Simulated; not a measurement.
**BSiNH₆OF₂: geometry relaxation**

System: BSiNH₆OF₂.
Method: RKS PBE/def2-SVP.

The input holds or restrains some coordinates. It belongs to a series of runs on one base structure; here: pulled along the bonds that form and break, towards end A. Figures and captions count atoms from 1; the log counts them from 0 in places.

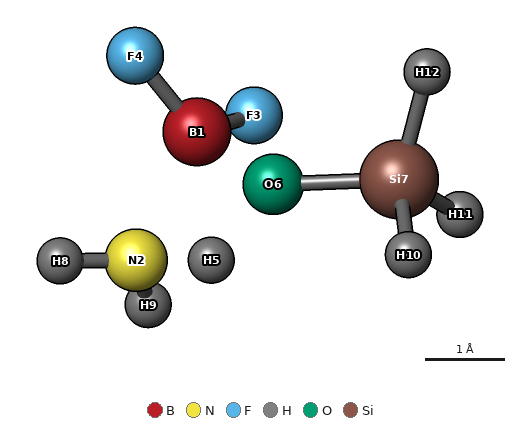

Figure 1. The structure as given in the input (ball-and-stick view, seen at a tilt; atoms are numbered from 1 in the order of the input).

Summary

| quantity | value |
| --- | --- |
| outcome | converged under the restraints of the input |
| total energy | −17603.2326 eV |
| mean-field energy | −17603.2326 eV |
| largest force (length of the vector) at the end, held atoms and coordinates included | 2.018 eV/Å |
| hardware | 2 threads of AMD EPYC (Zen 5), 16 GiB of memory available, shared host |
| wall time | 8.6 s (CPU time 16 s) |
| peak memory | 0.2 GiB |

Input
```yaml
crystal:
  periodic: [false, false, false]
  atoms:
    - { symbol: B, position_ang: [-1.2475, -0.2049, 0.1683] }
    - { symbol: "N", position_ang: [-0.4055, -1.1537, 1.4468] }
    - { symbol: F, position_ang: [-1.5251, -0.9157, -0.9113] }
    - { symbol: F, position_ang: [-2.1599, 0.6219, 0.6411] }
    - { symbol: H, position_ang: [0.489, -0.2844, 0.9565] }
    - { symbol: O, position_ang: [0.3046, 0.5833, 0.033] }
    - { symbol: Si, position_ang: [1.1947, 1.0313, -1.2519] }
    - { symbol: H, position_ang: [-0.7494, -1.0077, 2.3826] }
    - { symbol: H, position_ang: [-0.2757, -2.1301, 1.2356] }
    - { symbol: H, position_ang: [2.4538, 1.4216, -0.615] }
    - { symbol: H, position_ang: [1.3942, -0.1011, -2.1584] }
    - { symbol: H, position_ang: [0.527, 2.1395, -1.9274] }
basis:
  gaussian: { orbitals: def2-SVP }
hamiltonian:
  xc: pbe
relax:
  f_tol: 0.15
  max_steps: 25
  restrain:
    - { distance: [0, 5], at: 2.8, k: 30.0 }
    - { distance: [4, 1], at: 2.32, k: 30.0 }
    - { distance: [0, 1], at: 1.55, k: 30.0 }
    - { distance: [4, 5], at: 0.97, k: 30.0 }
```

Launch command:
```bash
dft run input.yaml --threads 2 --pin off --max-ram 3072MiB --backend cpu --events-out ev --progress --plain --runs-dir out
```

What the program printed
```
The last accepted step is kept in [file] (removed where the run ends without a failure and the disk answers)
Engine: dft, x86_64-unknown-linux-gnu
Functional definition: PBE
  parameter kappa = 0.804
  parameter beta = 0.06672455060314922
  exchange = pbe_x(kappa = kappa, mu = beta*pi^2/3)
  correlation = pbe_c(beta = beta)
1309 factors; their error is unknown
mean field evaluation 1: about -17592.3544 eV, gradient 7.5e1 eV
mean field evaluation 2: about -17565.0467 eV, gradient 1.4e2 eV
mean field evaluation 4: about -17602.3362 eV, gradient 1.1e1 eV
mean field evaluation 8: about -17602.5512 eV, gradient 1.9e-1 eV
mean field evaluation 16: about -17602.4746 eV, gradient 4.4e-4 eV
mean field -17602.47458438 eV, -646.8790095902 hartree, gradient 3.8e-5 eV, S^2 0.000000; 0 other end points of the search recorded, 0 dependent functions left out
the calculation of the forces begins
reference -17602.47462345 eV, -646.8790110260 hartree; 29, 29 occupied and 89, 89 virtual orbitals, 1309 factors
relax step   1: F+E_penalty+E_count = -17602.47458438 eV  Δ(F+E_penalty+E_count) = +0.000e0 eV  max|allowed force component| = 3.129e0 eV/Å  E_restraint = 33.45426867 eV  max|allowed force component, restraints' pulls added| = 2.680e1 eV/Å  Δτ_max = 0.0000 Å  (28 SCF iters, accepted)
  distance B 0 - O 5 = 1.7460 Å
  distance H 4 - N 1 = 1.3402 Å
  distance B 0 - N 1 = 1.8010 Å
  distance H 4 - O 5 = 1.2805 Å
these checks for a lower state are left out or cut short: starts, cluster_reference, orbital_swaps, neighbouring_geometries, increment
1309 factors; their error is unknown
mean field -17602.10398380 eV, -646.8653902700 hartree, gradient 7.6e-6 eV, S^2 0.000000; 0 other end points of the search recorded, 0 dependent functions left out
[... from here on the field's lines of each further geometry are left out, up to the last ...]
relax step   2: F+E_penalty+E_count = -17602.10398380 eV  Δ(F+E_penalty+E_count) = +3.706e-1 eV  max|allowed force component| = 3.514e0 eV/Å  E_restraint = 15.35673485 eV  max|allowed force component, restraints' pulls added| = 1.749e1 eV/Å  Δτ_max = 0.1981 Å  (35 SCF iters, accepted)
relax step   3: F+E_penalty+E_count = -17602.32008240 eV  Δ(F+E_penalty+E_count) = -2.161e-1 eV  max|allowed force component| = 2.707e0 eV/Å  E_restraint = 4.58137558 eV  max|allowed force component, restraints' pulls added| = 9.723e0 eV/Å  Δτ_max = 0.1950 Å  (33 SCF iters, accepted)
relax step   4: F+E_penalty+E_count = -17602.47533469 eV  Δ(F+E_penalty+E_count) = -1.553e-1 eV  max|allowed force component| = 2.272e0 eV/Å  E_restraint = 0.32109306 eV  max|allowed force component, restraints' pulls added| = 2.777e0 eV/Å  Δτ_max = 0.1905 Å  (32 SCF iters, accepted)
relax step   5: F+E_penalty+E_count = -17602.88951634 eV  Δ(F+E_penalty+E_count) = -4.142e-1 eV  max|allowed force component| = 1.292e0 eV/Å  E_restraint = 0.10204751 eV  max|allowed force component, restraints' pulls added| = 8.527e-1 eV/Å  Δτ_max = 0.1921 Å  (28 SCF iters, accepted)
relax step   6: F+E_penalty+E_count = -17603.10238154 eV  Δ(F+E_penalty+E_count) = -2.129e-1 eV  max|allowed force component| = 1.482e0 eV/Å  E_restraint = 0.07448114 eV  max|allowed force component, restraints' pulls added| = 3.978e-1 eV/Å  Δτ_max = 0.1949 Å  (29 SCF iters, accepted)
relax step   7: F+E_penalty+E_count = -17603.19513647 eV  Δ(F+E_penalty+E_count) = -9.275e-2 eV  max|allowed force component| = 1.335e0 eV/Å  E_restraint = 0.07036476 eV  max|allowed force component, restraints' pulls added| = 3.061e-1 eV/Å  Δτ_max = 0.2000 Å  (34 SCF iters, accepted)
relax step   8: F+E_penalty+E_count = -17603.21313684 eV  Δ(F+E_penalty+E_count) = -1.800e-2 eV  max|allowed force component| = 1.474e0 eV/Å  E_restraint = 0.06734579 eV  max|allowed force component, restraints' pulls added| = 4.394e-1 eV/Å  Δτ_max = 0.1999 Å  (34 SCF iters, accepted)
the calculation of the forces begins
reference -17603.23263414 eV, -646.9068674049 hartree; 29, 29 occupied and 89, 89 virtual orbitals, 1309 factors
relax step   9: F+E_penalty+E_count = -17603.23259302 eV  Δ(F+E_penalty+E_count) = -1.946e-2 eV  max|allowed force component| = 1.311e0 eV/Å  E_restraint = 0.06762597 eV  max|allowed force component, restraints' pulls added| = 1.419e-1 eV/Å  Δτ_max = 0.0664 Å  (29 SCF iters, accepted)
  distance B 0 - O 5 = 2.8003 Å
  distance H 4 - N 1 = 2.3155 Å
  distance B 0 - N 1 = 1.4832 Å
  distance H 4 - O 5 = 0.9751 Å
1309 factors; their error is unknown
mean field evaluation 96: about -17603.2326 eV, gradient 2.1e-3 eV
```

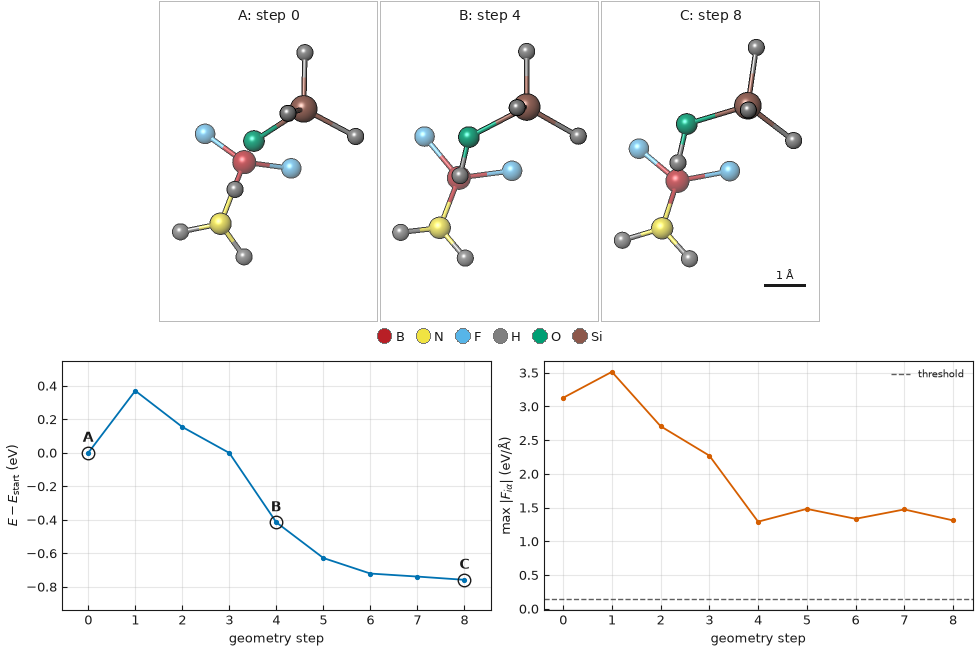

Figure 2. Frames of the restrained relaxation (ball-and-stick view, seen at a tilt) above the curves, on which the letters mark them (the first geometry is step 0 here and step 1 in the log).

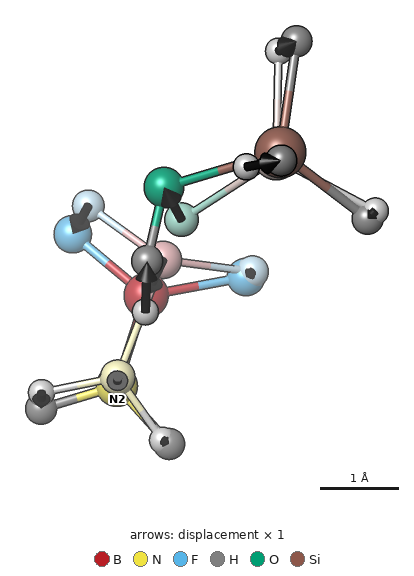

Figure 3. Start (faint) and end (solid) with the displacements as black arrows, at true length (ball-and-stick view, seen at a tilt). The two geometries are laid on each other by the best rigid fit. After 8 geometry steps the energy has fallen by 0.758 eV. The largest force component goes from 3.1 to 1.3 eV/Å. H5 moves most after the best rigid fit: 0.70 Å. Largest moves by element: H 0.70 Å, B 0.66 Å, O 0.58 Å, F 0.55 Å, N 0.40 Å, Si 0.26 Å. Among the contacts that change: B1–N2 1.801 → 1.483 Å, H5–O6 1.281 → 0.975 Å, O6–Si7 1.626 → 1.689 Å, Si7–H10 1.464 → 1.509 Å. New bonds form: H5–O6 (1.28 → 0.98 Å). Among the angles that change: O6–Si7–H10 101.6° → 111.5°, N2–B1–F3 113.2° → 120.2°, N2–B1–F4 113.5° → 120.2°. (Atoms are counted from 1 in the order of the input.)

```
mean field -17603.23259302 eV, -646.9068658938 hartree, gradient 2.4e-5 eV, S^2 0.000000; 1 other end points of the search recorded, 0 dependent functions left out
the calculation of the forces begins
reference -17603.23263414 eV, -646.9068674049 hartree; 29, 29 occupied and 89, 89 virtual orbitals, 1309 factors
Total energy: -17603.23263414 eV, -646.9068674049 hartree
Atom 0 at    -1.644283    -0.630375     0.476604 Å, force     1.190547    -0.969355     1.253840 eV/Å
Atom 1 at    -0.759978    -1.349092     1.425996 Å, force    -1.096973     1.071878    -1.311229 eV/Å
Atom 2 at    -1.626528    -0.939732    -0.823008 Å, force    -0.000099     0.001048     0.043130 eV/Å
Atom 3 at    -2.488503     0.299841     0.920386 Å, force    -0.001097     0.001399    -0.011611 eV/Å
Atom 4 at     0.647922     0.345774     0.714216 Å, force    -0.068076    -0.216714     0.149966 eV/Å
Atom 5 at     0.516861     1.116644     0.131615 Å, force     0.030315     0.131042    -0.178226 eV/Å
Atom 6 at     1.438238     1.138096    -1.284141 Å, force    -0.045205    -0.035862     0.141946 eV/Å
Atom 7 at    -0.911918    -1.252960     2.429943 Å, force    -0.005572     0.001460     0.000609 eV/Å
Atom 8 at    -0.306156    -2.220410     1.153543 Å, force     0.000674    -0.005881    -0.027560 eV/Å
Atom 9 at     2.896580     1.391886    -0.990740 Å, force     0.000975     0.004509    -0.016975 eV/Å
Atom 10 at     1.340454    -0.160494    -2.042929 Å, force     0.003326    -0.008410    -0.018930 eV/Å
Atom 11 at     0.897510     2.260822    -2.111586 Å, force    -0.008814     0.024887    -0.024961 eV/Å
Dipole moment:     0.253169    -0.550013     0.389919 e Å
```

Trajectory as extended XYZ (Å, eV, eV/Å), 9 frames, from step=1 to step=9
```
12
Properties=species:S:1:pos:R:3:forces:R:3 step=1 energy=-17602.47458
B    -1.2475   -0.2049    0.1683    3.1289  -0.5861   1.8781
N    -0.4055   -1.1537    1.4468    0.0773   2.6329  -2.4597
F    -1.5251   -0.9157   -0.9113   -0.0780  -0.5724  -0.9014
F    -2.1599    0.6219    0.6411   -0.6177   0.6937   0.4478
H     0.4890   -0.2844    0.9565   -1.1100  -0.8553   0.3606
O     0.3046    0.5833    0.0330   -2.6444  -1.2422   1.7869
Si    1.1947    1.0313   -1.2519    0.6514   0.2046  -0.5658
H    -0.7494   -1.0077    2.3826   -0.2746   0.0393   0.7594
H    -0.2757   -2.1301    1.2356    0.0727  -0.8013  -0.1072
H     2.4538    1.4216   -0.6150    0.8281   0.3449  -0.0413
H     1.3942   -0.1011   -2.1584    0.2058  -0.4970  -0.6489
H     0.5270    2.1395   -1.9274   -0.2396   0.6387  -0.5086
12
Properties=species:S:1:pos:R:3:forces:R:3 step=2 energy=-17602.10398
B    -1.3628   -0.3303    0.2470    2.3819  -1.4564   2.5780
N    -0.5414   -1.2050    1.4426   -0.7549   2.7052  -3.0345
F    -1.5387   -0.9266   -0.9268    0.0826  -0.1376  -0.2837
F    -2.1831    0.6293    0.6457   -0.1907   0.2089   0.1588
H     0.6045   -0.1490    0.8695   -0.8125   1.0378  -1.4537
O     0.4498    0.6419    0.0745   -2.5572  -2.2795   3.5137
Si    1.2236    1.0435   -1.2761    1.2323   0.2125  -0.7431
H    -0.7619   -1.0173    2.4046   -0.3792  -0.0352   0.7587
H    -0.2817   -2.1551    1.2408   -0.0604  -0.8120  -0.0489
H     2.4702    1.4285   -0.6199    1.1924   0.5047  -0.4055
H     1.3973   -0.1082   -2.1676    0.1525  -0.4452  -0.6559
H     0.5243    2.1483   -1.9344   -0.2868   0.4969  -0.3839
12
Properties=species:S:1:pos:R:3:forces:R:3 step=3 energy=-17602.32008
B    -1.4876   -0.4605    0.3212    2.0960  -1.1968   2.3771
N    -0.6828   -1.2570    1.4344   -1.7634   1.9411  -2.7075
F    -1.5354   -0.9276   -0.9329   -0.0165  -0.0806   0.3081
F    -2.1834    0.6332    0.6469   -0.0066  -0.4621   0.0716
H     0.7106   -0.0207    0.7880   -0.1610   0.0548  -0.3691
O     0.5760    0.6934    0.1194   -2.4902  -0.6925   2.3896
Si    1.2449    1.0477   -1.2887    1.3278   0.2760  -0.6959
H    -0.7671   -1.0171    2.4149   -0.1964  -0.0021   0.2824
H    -0.2824   -2.1663    1.2396   -0.0729  -0.3707  -0.0312
H     2.4890    1.4363   -0.6297    1.4580   0.6220  -0.7580
H     1.3981   -0.1138   -2.1759    0.0876  -0.4240  -0.6046
H     0.5203    2.1523   -1.9372   -0.2624   0.3348  -0.2627
12
Properties=species:S:1:pos:R:3:forces:R:3 step=4 energy=-17602.47533
B    -1.6161   -0.5849    0.3868    2.0661   0.3167   0.8599
N    -0.8533   -1.3235    1.4255   -0.7804   0.5278  -0.8570
F    -1.5385   -0.9403   -0.9168   -0.3304  -0.2945   0.6788
F    -2.1899    0.6071    0.6584   -0.2037  -0.9628   0.1603
H     0.8077    0.0646    0.7683    0.0950  -1.0466   0.5743
O     0.6831    0.7826    0.1639   -2.2716   0.4829   1.2592
Si    1.2886    1.0642   -1.3004    1.0233   0.2180  -0.4963
H    -0.7725   -1.0094    2.4085   -0.3046  -0.1192  -0.6532
H    -0.2878   -2.1665    1.2308   -0.5356   0.4024  -0.0340
H     2.5643    1.4693   -0.6867    1.2847   0.5380  -1.0117
H     1.3980   -0.1209   -2.1930    0.0401  -0.2126  -0.3167
H     0.5166    2.1577   -1.9454   -0.0827   0.1497  -0.1638
12
Properties=species:S:1:pos:R:3:forces:R:3 step=5 energy=-17602.88952
B    -1.6219   -0.5947    0.3943    1.2600  -0.2184   0.9745
N    -0.8995   -1.3562    1.4364   -0.7832   0.9507  -1.2850
F    -1.6004   -0.9880   -0.8967   -0.0599  -0.1021   0.5525
F    -2.2678    0.5505    0.6831    0.0549  -0.6787   0.0928
H     0.8096    0.0735    0.7932   -0.0178  -0.1958  -0.1777
O     0.7231    0.8456    0.2134   -1.2923  -0.1016   0.9114
Si    1.3460    1.0906   -1.2884    0.6236   0.0440  -0.0063
H    -0.8005   -1.0245    2.3978   -0.2282   0.0305  -0.1145
H    -0.3216   -2.1734    1.2338   -0.2197  -0.0086  -0.1130
H     2.6956    1.5261   -0.8148    0.5481   0.2551  -0.8364
H     1.4025   -0.1094   -2.1977    0.0453  -0.0321   0.0098
H     0.5352    2.1598   -1.9544    0.0691   0.0570  -0.0080
12
Properties=species:S:1:pos:R:3:forces:R:3 step=6 energy=-17603.10238
B    -1.6391   -0.6072    0.4022    1.2579  -0.5733   1.2286
N    -0.9126   -1.3698    1.4433   -0.8783   1.1281  -1.4821
F    -1.6114   -1.0084   -0.8790   -0.0577  -0.0702   0.2872
F    -2.3096    0.5109    0.7062   -0.0130  -0.3947   0.0638
H     0.7775    0.0706    0.7879   -0.0144  -0.0431  -0.2419
O     0.7136    0.8804    0.2479   -0.5217  -0.0410   0.3113
Si    1.3860    1.1110   -1.2611    0.3943   0.0285   0.0454
H    -0.8361   -1.0399    2.4037   -0.1502   0.0041   0.0366
H    -0.3519   -2.1934    1.2339   -0.1109  -0.0930  -0.0591
H     2.7968    1.5775   -0.9733   -0.0104   0.0281  -0.3978
H     1.4171   -0.1019   -2.1661    0.0173   0.0052   0.1476
H     0.5698    2.1701   -1.9457    0.0871   0.0213   0.0606
12
Properties=species:S:1:pos:R:3:forces:R:3 step=7 energy=-17603.19514
B    -1.6469   -0.6059    0.4433    1.0384  -0.8713   1.2563
N    -0.8592   -1.3863    1.4264   -0.9442   1.3349  -1.2731
F    -1.6107   -0.9414   -0.8535   -0.0248   0.0068   0.1699
F    -2.4280    0.4102    0.8322    0.1687  -0.3061  -0.0155
H     0.6764    0.2207    0.7791    0.0345  -0.1665  -0.1092
O     0.6280    1.0060    0.2030   -0.2577   0.1292   0.0748
Si    1.4251    1.1184   -1.2690    0.0991  -0.0066  -0.0105
H    -0.8645   -1.1666    2.4236   -0.0990  -0.0512  -0.0891
H    -0.3150   -2.2076    1.1691   -0.0628  -0.0390  -0.0495
H     2.8640    1.5118   -1.0336   -0.0111  -0.0065  -0.1097
H     1.4096   -0.1597   -2.0783   -0.0109   0.0350   0.0932
H     0.7214    2.2004   -2.0424    0.0698  -0.0588   0.0625
12
Properties=species:S:1:pos:R:3:forces:R:3 step=8 energy=-17603.21314
B    -1.6397   -0.6494    0.4688    1.1456  -0.6828   1.4739
N    -0.7563   -1.3467    1.4358   -1.1097   0.9612  -1.4222
F    -1.6332   -0.9525   -0.8273    0.0609  -0.1394  -0.0985
F    -2.4669    0.3018    0.9066   -0.0244  -0.0638   0.0028
H     0.6580    0.3102    0.6591   -0.2133  -0.0854   0.2939
O     0.5043    1.1220    0.1357    0.0438  -0.1782   0.0938
Si    1.4313    1.1390   -1.2639    0.0920   0.1908  -0.4394
H    -0.9330   -1.2169    2.4340    0.0743  -0.0655  -0.0723
H    -0.2897   -2.2213    1.1870   -0.0760   0.0682   0.0571
H     2.8950    1.3718   -0.9843    0.0065   0.0005   0.0473
H     1.3284   -0.1343   -2.0685   -0.0291  -0.0269   0.0794
H     0.9019    2.2762   -2.0831    0.0294   0.0213  -0.0157
12
Properties=species:S:1:pos:R:3:forces:R:3 step=9 energy=-17603.23259
B    -1.6443   -0.6304    0.4766    1.1905  -0.9694   1.2538
N    -0.7600   -1.3491    1.4260   -1.0970   1.0719  -1.3112
F    -1.6265   -0.9397   -0.8230   -0.0001   0.0010   0.0431
F    -2.4885    0.2998    0.9204   -0.0011   0.0014  -0.0116
H     0.6479    0.3458    0.7142   -0.0681  -0.2167   0.1500
O     0.5169    1.1166    0.1316    0.0303   0.1310  -0.1782
Si    1.4382    1.1381   -1.2841   -0.0452  -0.0359   0.1419
H    -0.9119   -1.2530    2.4299   -0.0056   0.0015   0.0006
H    -0.3062   -2.2204    1.1535    0.0007  -0.0059  -0.0276
H     2.8966    1.3919   -0.9907    0.0010   0.0045  -0.0170
H     1.3405   -0.1605   -2.0429    0.0033  -0.0084  -0.0189
H     0.8975    2.2608   -2.1116   -0.0088   0.0249  -0.0250
```
